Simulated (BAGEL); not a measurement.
# doublet C2H6LiN− at 3 levels

Aim: a comparison of 3 runs (UHF/STO-3G, ROHF/6-31G*, ROHF/def2-SVPD) of doublet C2H6LiN−. 

The results are computed with BAGEL 1.2.2.

5 further runs of the same task are left out: 3 that didn't finish, 2 set aside as unsound or not needed. Runs told in other sessions of the task aren't counted.

### 1 The molecule

C2H6LiN− has 10 atoms, charge -1, and is taken as a doublet. As SMILES of the parent species, `[Li][N](C)C`. The coordinates come from a PBE0-D4/def2-TZVP relaxation. That shape belongs to the parent species and isn't relaxed for this state.

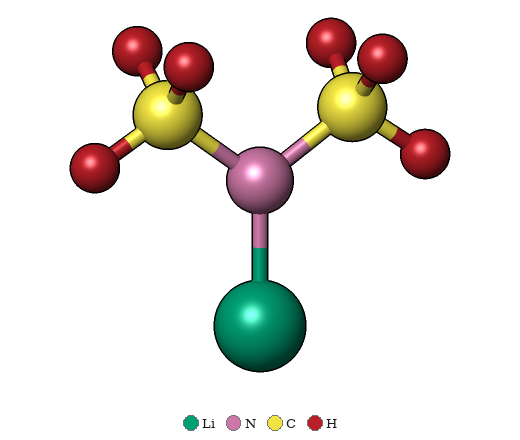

The structure, seen from a chosen angle (lithium teal, nitrogen pink, carbon yellow, hydrogen red).

### 2 A single-point energy at UHF/STO-3G (density fitting with qzvpp-jkfit) (run 1)

The input, input.json:

```json
{ "bagel" : [

{
  "title" : "molecule",
  "basis" : "sto-3g",
  "df_basis" : "qzvpp-jkfit",
  "angstrom" : true,
  "geometry" : [
    { "atom" : "Li", "xyz" : [      -1.785100,      -0.986400,      -1.208700 ] },
    { "atom" : "N", "xyz" : [      -0.474200,      -0.268400,      -0.324500 ] },
    { "atom" : "C", "xyz" : [       0.116700,       1.006300,      -0.604200 ] },
    { "atom" : "C", "xyz" : [       0.189400,      -0.858100,       0.800000 ] },
    { "atom" : "H", "xyz" : [      -0.364300,       1.495300,      -1.462000 ] },
    { "atom" : "H", "xyz" : [       0.043400,       1.715300,       0.245400 ] },
    { "atom" : "H", "xyz" : [       1.197800,       0.941500,      -0.843100 ] },
    { "atom" : "H", "xyz" : [      -0.234300,      -1.840000,       1.050100 ] },
    { "atom" : "H", "xyz" : [       0.119600,      -0.240700,       1.718700 ] },
    { "atom" : "H", "xyz" : [       1.274100,      -1.015900,       0.631200 ] }
  ]
},

{
  "title" : "uhf",
  "charge" : -1,
  "nopen" : 1
},

{
  "title" : "print",
  "file" : "orbitals.molden",
  "orbitals" : true
}

]}
```

Launch:

```sh
$ BAGEL_NUM_THREADS=1 BAGEL input.json > input.out
```

What it wrote:

```text
* using 1 threads per process

  ===============================================================
  ===============================================================

  *** Geometry ***

  { "atom" : "Li", "xyz" : [     -3.373350,     -1.864026,     -2.284112 ] },
  { "atom" : "N", "xyz" : [     -0.896108,     -0.507202,     -0.613216 ] },
  { "atom" : "C", "xyz" : [      0.220531,      1.901631,     -1.141773 ] },
  { "atom" : "C", "xyz" : [      0.357914,     -1.621574,      1.511781 ] },
  { "atom" : "H", "xyz" : [     -0.688427,      2.825707,     -2.762780 ] },
  { "atom" : "H", "xyz" : [      0.082014,      3.241447,      0.463739 ] },
  { "atom" : "H", "xyz" : [      2.263514,      1.779177,     -1.593228 ] },
  { "atom" : "H", "xyz" : [     -0.442763,     -3.477096,      1.984401 ] },
  { "atom" : "H", "xyz" : [      0.226011,     -0.454857,      3.247872 ] },
  { "atom" : "H", "xyz" : [      2.407700,     -1.919773,      1.192795 ] },

  Number of auxiliary basis functions:      386

  Since a DF basis is specified, we compute 2- and 3-index integrals:
    o Being stored without compression. Storage requirement is 0.002 GB

  Number of basis functions:       26
  Number of electrons      :       28

    * METHOD: MOLECULE                             0.17

  *** Open-shell HF ***

  === Nuclear Repulsion ===
    92.9644758151

      * DIIS with orbital gradients will be used.

  === UHF iteration (sto-3g) ===
      0       -139.20488152          0.03571776           0.02
      1       -139.26217390          0.01660490           0.02
      2       -139.27462851          0.00809813           0.02
      3       -139.27794364          0.00101763           0.02
      4       -139.27819777          0.00018150           0.02
      5       -139.27822821          0.00003881           0.02
      6       -139.27823636          0.00002428           0.02
      7       -139.27823998          0.00001932           0.02
      8       -139.27824440          0.00000837           0.02
      9       -139.27824487          0.00000307           0.02
     10       -139.27824492          0.00000081           0.02
     11       -139.27824493          0.00000027           0.02
     12       -139.27824493          0.00000010           0.02
     13       -139.27824493          0.00000004           0.02
     14       -139.27824493          0.00000001           0.02
    * SCF iteration converged.

    * S^2 (UHF) is 0.7584

    * Permanent dipole moment:
           (   -2.655223,    -1.452766,    -1.790050) a.u.

    * METHOD: UHF                                  0.44

    * METHOD: PRINT                                0.00

  ===============================================================
```

Wall time 0.79 s (1 thread of Arm Neoverse N1, shared host).

### 3 The energy at ROHF/6-31G(d) (density fitting with qzvpp-jkfit, spherical functions) (run 2)

The input, calc.json:

```json
{ "bagel": [

{
  "title": "molecule",
  "basis": "6-31gs.json",
  "df_basis": "qzvpp-jkfit",
  "angstrom": true,
  "geometry": [
    { "atom": "Li", "xyz": [   -1.785100,   -0.986400,   -1.208700 ] },
    { "atom": "N", "xyz": [   -0.474200,   -0.268400,   -0.324500 ] },
    { "atom": "C", "xyz": [    0.116700,    1.006300,   -0.604200 ] },
    { "atom": "C", "xyz": [    0.189400,   -0.858100,    0.800000 ] },
    { "atom": "H", "xyz": [   -0.364300,    1.495300,   -1.462000 ] },
    { "atom": "H", "xyz": [    0.043400,    1.715300,    0.245400 ] },
    { "atom": "H", "xyz": [    1.197800,    0.941500,   -0.843100 ] },
    { "atom": "H", "xyz": [   -0.234300,   -1.840000,    1.050100 ] },
    { "atom": "H", "xyz": [    0.119600,   -0.240700,    1.718700 ] },
    { "atom": "H", "xyz": [    1.274100,   -1.015900,    0.631200 ] }
  ]
},
{
  "title": "rohf",
  "charge": -1,
  "nopen": 1
},
{
  "title": "print",
  "file": "orbitals.molden",
  "orbitals": true
}

]}
```

The basis set 6-31G* is read from a file made from the Basis Set Exchange's data (not shown).

Launch:

```sh
$ BAGEL_NUM_THREADS=1 BAGEL calc.json > calc.out
```

What it wrote:

```text
* using 1 threads per process

  ===============================================================
  ===============================================================

  *** Geometry ***

  { "atom" : "Li", "xyz" : [     -3.373350,     -1.864026,     -2.284112 ] },
  { "atom" : "N", "xyz" : [     -0.896108,     -0.507202,     -0.613216 ] },
  { "atom" : "C", "xyz" : [      0.220531,      1.901631,     -1.141773 ] },
  { "atom" : "C", "xyz" : [      0.357914,     -1.621574,      1.511781 ] },
  { "atom" : "H", "xyz" : [     -0.688427,      2.825707,     -2.762780 ] },
  { "atom" : "H", "xyz" : [      0.082014,      3.241447,      0.463739 ] },
  { "atom" : "H", "xyz" : [      2.263514,      1.779177,     -1.593228 ] },
  { "atom" : "H", "xyz" : [     -0.442763,     -3.477096,      1.984401 ] },
  { "atom" : "H", "xyz" : [      0.226011,     -0.454857,      3.247872 ] },
  { "atom" : "H", "xyz" : [      2.407700,     -1.919773,      1.192795 ] },

  Number of auxiliary basis functions:      386

  Since a DF basis is specified, we compute 2- and 3-index integrals:
    o Being stored without compression. Storage requirement is 0.014 GB

  Number of basis functions:       68
  Number of electrons      :       28

    * METHOD: MOLECULE                             0.23

  *** Open-shell HF ***

  === Nuclear Repulsion ===
    92.9644758151

      * DIIS with orbital gradients will be used.

  === ROHF iteration (6-31gs.json) ===
      0       -140.76698144          0.05638386           0.08
      1       -140.91775749          0.04586923           0.08
      2       -141.00031913          0.03268955           0.08
      3       -141.08399057          0.00212579           0.08
      4       -141.08564537          0.00084355           0.08
      5       -141.08591123          0.00031579           0.08
      6       -141.08599980          0.00009378           0.08
      7       -141.08600893          0.00001837           0.08
      8       -141.08600976          0.00000554           0.08
      9       -141.08600985          0.00000182           0.08
     10       -141.08600984          0.00000061           0.08
     11       -141.08600984          0.00000023           0.08
     12       -141.08600984          0.00000009           0.08
     13       -141.08600984          0.00000003           0.08
     14       -141.08600984          0.00000001           0.08
     15       -141.08600984          0.00000000           0.08
    * SCF iteration converged.

    * S^2 (ROHF) is 0.7500

    * Permanent dipole moment:
           (   -3.008796,    -1.646391,    -2.028382) a.u.

    * METHOD: ROHF                                 1.42

    * METHOD: PRINT                                0.02

  ===============================================================
```

Wall time 1.8 s (1 thread of Arm Neoverse N1, shared host).

### 4 The energy at ROHF/def2-SVPD (density fitting with qzvpp-jkfit) (run 3)

The input, job.json:

```json
{ "bagel" : [

{
  "title" : "molecule",
  "basis" : "def2-svpd.json",
  "df_basis" : "qzvpp-jkfit",
  "angstrom" : true,
  "geometry" : [
    { "atom" : "Li", "xyz" : [      -1.785100,      -0.986400,      -1.208700 ] },
    { "atom" : "N", "xyz" : [      -0.474200,      -0.268400,      -0.324500 ] },
    { "atom" : "C", "xyz" : [       0.116700,       1.006300,      -0.604200 ] },
    { "atom" : "C", "xyz" : [       0.189400,      -0.858100,       0.800000 ] },
    { "atom" : "H", "xyz" : [      -0.364300,       1.495300,      -1.462000 ] },
    { "atom" : "H", "xyz" : [       0.043400,       1.715300,       0.245400 ] },
    { "atom" : "H", "xyz" : [       1.197800,       0.941500,      -0.843100 ] },
    { "atom" : "H", "xyz" : [      -0.234300,      -1.840000,       1.050100 ] },
    { "atom" : "H", "xyz" : [       0.119600,      -0.240700,       1.718700 ] },
    { "atom" : "H", "xyz" : [       1.274100,      -1.015900,       0.631200 ] }
  ]
},

{ "title" : "rohf", "charge" : -1, "nopen" : 1 },

{ "title" : "print", "file" : "orbitals.molden", "orbitals" : true }

]}
```

The basis set def2-SVPD is read from a file made from the Basis Set Exchange's data (not shown).

Launch:

```sh
$ BAGEL_NUM_THREADS=1 BAGEL job.json > job.out
```

What it wrote:

```text
* using 1 threads per process

  ===============================================================
  ===============================================================

  *** Geometry ***

  { "atom" : "Li", "xyz" : [     -3.373350,     -1.864026,     -2.284112 ] },
  { "atom" : "N", "xyz" : [     -0.896108,     -0.507202,     -0.613216 ] },
  { "atom" : "C", "xyz" : [      0.220531,      1.901631,     -1.141773 ] },
  { "atom" : "C", "xyz" : [      0.357914,     -1.621574,      1.511781 ] },
  { "atom" : "H", "xyz" : [     -0.688427,      2.825707,     -2.762780 ] },
  { "atom" : "H", "xyz" : [      0.082014,      3.241447,      0.463739 ] },
  { "atom" : "H", "xyz" : [      2.263514,      1.779177,     -1.593228 ] },
  { "atom" : "H", "xyz" : [     -0.442763,     -3.477096,      1.984401 ] },
  { "atom" : "H", "xyz" : [      0.226011,     -0.454857,      3.247872 ] },
  { "atom" : "H", "xyz" : [      2.407700,     -1.919773,      1.192795 ] },

  Number of auxiliary basis functions:      386

  Since a DF basis is specified, we compute 2- and 3-index integrals:
    o Being stored without compression. Storage requirement is 0.044 GB

  Number of basis functions:      120
  Number of electrons      :       28

    * METHOD: MOLECULE                             0.31

  *** Open-shell HF ***

  === Nuclear Repulsion ===
    92.9644758151

      * DIIS with orbital gradients will be used.

  === ROHF iteration (def2-svpd.json) ===
      0       -140.63978654          0.04279588           0.17
      1       -140.80557277          0.03965950           0.17
      2       -140.90185211          0.02675069           0.17
      3       -141.00442741          0.00230332           0.17
      4       -141.00686908          0.00086350           0.17
      5       -141.00742483          0.00025672           0.17
      6       -141.00759533          0.00010014           0.17
      7       -141.00763664          0.00002754           0.17
      8       -141.00764115          0.00000678           0.17
      9       -141.00764158          0.00000259           0.17
     10       -141.00764165          0.00000117           0.17
     11       -141.00764165          0.00000050           0.17
     12       -141.00764165          0.00000016           0.17
     13       -141.00764165          0.00000006           0.17
     14       -141.00764165          0.00000003           0.17
     15       -141.00764165          0.00000001           0.17
    * SCF iteration converged.

    * S^2 (ROHF) is 0.7500

    * Permanent dipole moment:
           (   -3.344034,    -1.830254,    -2.254710) a.u.

    * METHOD: ROHF                                 2.98

    * METHOD: PRINT                                0.04

  ===============================================================
```

Wall time 3.6 s (1 thread of Arm Neoverse N1, shared host); peak memory 0.13 GiB.

### 5 All runs side by side

| run | level | energy (Eh) | ⟨S²⟩ | wall time |
| --- | --- | --- | --- | --- |
| 1 | UHF/STO-3G (density fitting with qzvpp-jkfit) | -139.278245 | 0.758 | 0.79 s |
| 2 | ROHF/6-31G* (density fitting with qzvpp-jkfit, spherical functions) | -141.086010 | 0.750 | 1.8 s |
| 3 | ROHF/def2-SVPD (density fitting with qzvpp-jkfit) | -141.007642 | 0.750 | 3.6 s |

### 6 What came out

| quantity | value |
| --- | --- |
| run 3: total energy | -141.00764 Eh |
| run 3: ⟨S²⟩ | 0.750 |

In run 1 the basis is minimal, so the values are rough. All runs together took 6.2 s, the longest 3.6 s.
